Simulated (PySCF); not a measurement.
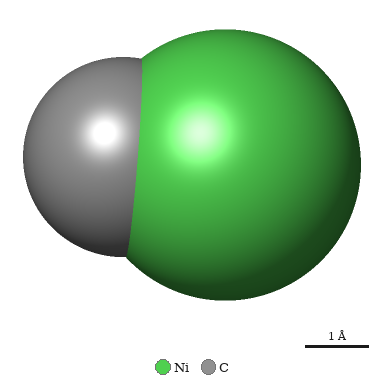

A diatomic species, drawn at its MN15/def2-TZVPP (UKS) bond length. Charge 0, triplet. Singly occupied orbitals: π↑ σ↑. Program: PySCF 2.14.0; Ni def2-TZVPP, C def2-TZVPP; non-relativistic.

Give the equilibrium distance, the harmonic wavenumber and the dissociation energy to ground-configuration atoms with MN15/def2-TZVPP (UKS); r2SCAN/def2-TZVPP (UKS).

The species is CNi.

```tsv
level	r_e (Å)	ω_e (cm⁻¹)	D_e (eV)
MN15/def2-TZVPP (UKS)	1.633	685	4.72
r2SCAN/def2-TZVPP (UKS)	1.604	870	3.94
```

The determinant isn't a pure spin state (⟨S²⟩ up to 2.25).
